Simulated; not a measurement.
**C₂H₇BO₂: density, localisation and related maps**

Input

```
crystal:
  periodic: [false, false, false]
  atoms:
    - {symbol: B, position_ang: [-0.918992, 0.404416, 0.210297]}
    - {symbol: O, position_ang: [-0.058715, 0.144657, -1.088461]}
    - {symbol: C, position_ang: [1.362097, 0.065097, -1.038581]}
    - {symbol: O, position_ang: [-1.431975, 1.539119, -0.108765]}
    - {symbol: H, position_ang: [-0.556825, 1.150844, -1.147015]}
    - {symbol: C, position_ang: [-0.899039, -0.650555, 1.351716]}
    - {symbol: H, position_ang: [1.640827, -0.882214, -0.576713]}
    - {symbol: H, position_ang: [1.749209, 0.096427, -2.056468]}
    - {symbol: H, position_ang: [1.780908, 0.892752, -0.459095]}
    - {symbol: H, position_ang: [0.106697, -0.769329, 1.767682]}
    - {symbol: H, position_ang: [-1.207340, -1.633409, 0.983013]}
    - {symbol: H, position_ang: [-1.566853, -0.357805, 2.162391]}
basis:
  gaussian: {orbitals: def2-TZVPP}
hamiltonian: {xc: pbe0, dispersion: d4}
output: {orbitals: {seedname: orbitals}}
```

Launched as:

```sh
dft run in.yaml --threads 4 --pin off --events-out ev --progress --plain --max-ram 9574MiB
```

A transition-state structure; geometry: PBE0-D4/def2-TZVP.

Computed with RKS PBE0-D4/def2-TZVPP.

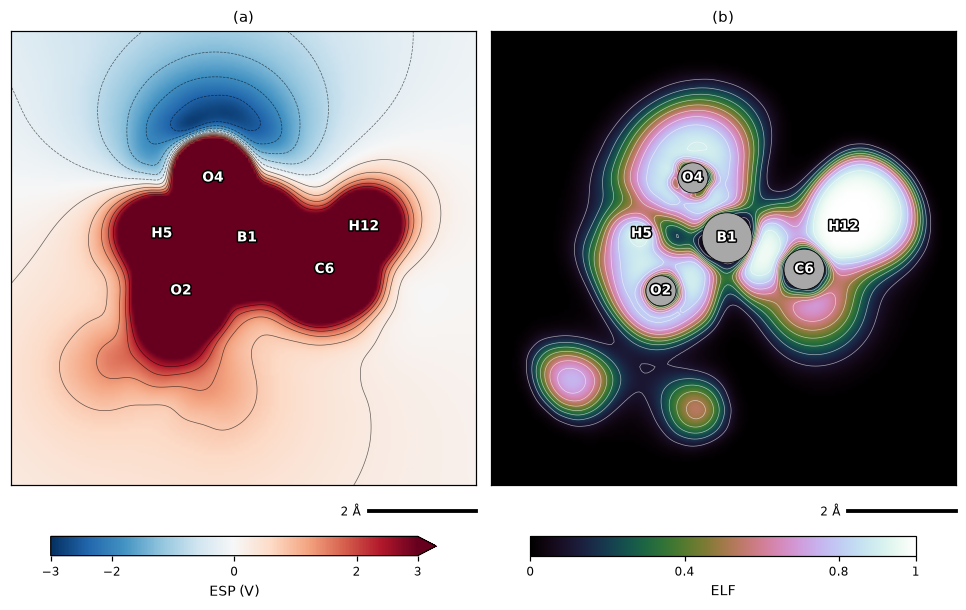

Figure 1. (a) molecular electrostatic potential; (b) electron localisation function on the plane of atoms O2, B1 and C6. Grey discs cover the atomic cores in the ELF map.

Question: What do the fields say about this system?

Answer:
- The plane passes through B, O, H and C nuclei.
- B–O (1.29 Å): the ELF peaks at about 0.85 between the atoms; a polar covalent bond.
- C–B (1.55 Å): the ELF peaks at about 0.95 between the atoms; a shared electron pair.
- C–H (1.09 Å): the ELF climbs to about 1 towards the hydrogen, as it does in any bond to H; an ordinary covalent bond to hydrogen.
- O–H (1.12 Å): the ELF climbs to about 0.95 towards the hydrogen.
- The ELF also peaks beside O4, away from the bonds: lone-pair regions.
- In this plane, outside the dense part of the molecule, the potential is most negative (−2.9 V) near O4.

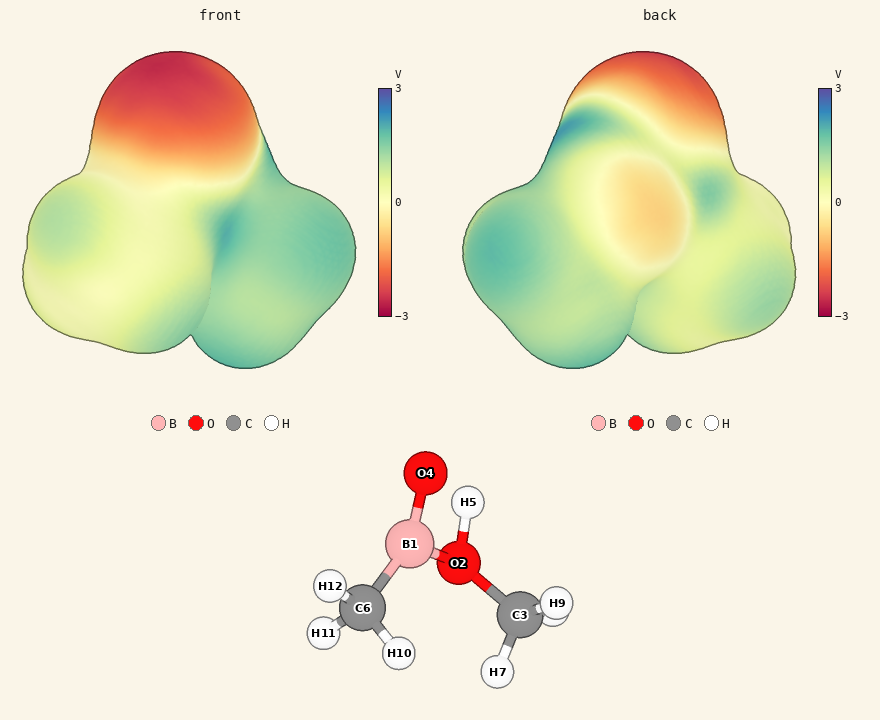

Figure 2. The electrostatic potential painted on the density surface at 0.004 e/bohr³, seen from the front and from behind; the colour scale runs from red (negative) to blue (positive). The bare structure is drawn below in the same view.

Question: Which sites attract a positive test charge, and which a negative one?

Answer: A positive charge is drawn to the negative regions and a negative charge to the positive ones. The most negative region (about −2.5 V, or −58 kcal/mol for a unit charge) lies over O4, the most positive (about +2.0 V, or +46 kcal/mol for a unit charge) over B1 and H5. O4 is a likely acceptor of a hydrogen bond.

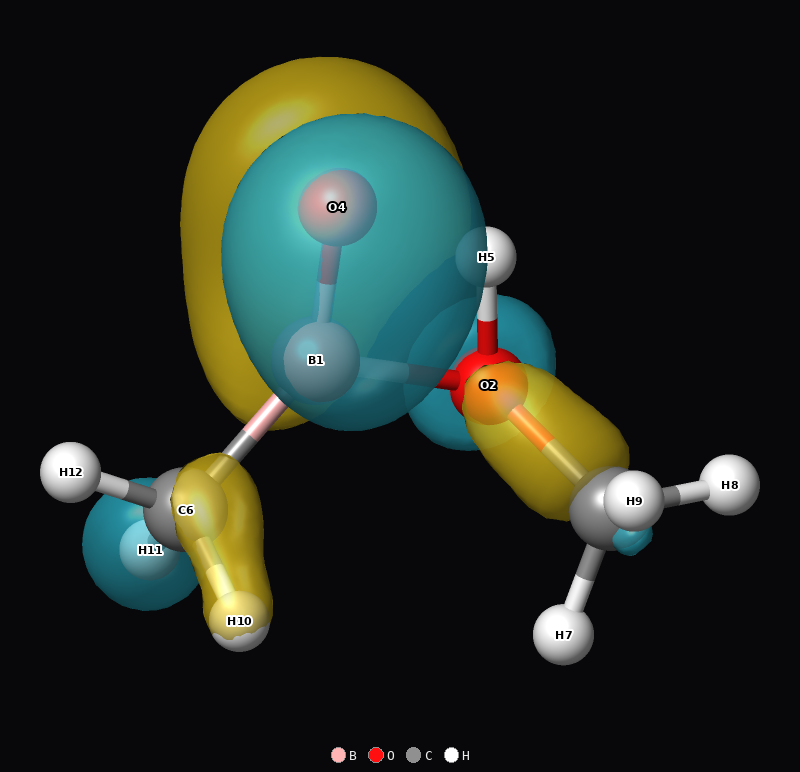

Figure 3. The HOMO−1 at ±0.1 Å⁻³ᐟ² (yellow and cyan are the two phases), seen across its widest extent.

Question: Describe this orbital and give its energy.

Answer: It lies mainly on O4 (about 70 %) and B1 (about 15 %); largely a lone pair of O4. Its energy is −8.74 eV.

A run of the PBE0-D4/def2-TZVPP calculation behind this (12 atoms in its input) needed 4.8 s of wall time on 4 threads of Arm Neoverse V1. The host was shared, so the time is rough. The program was a development build.
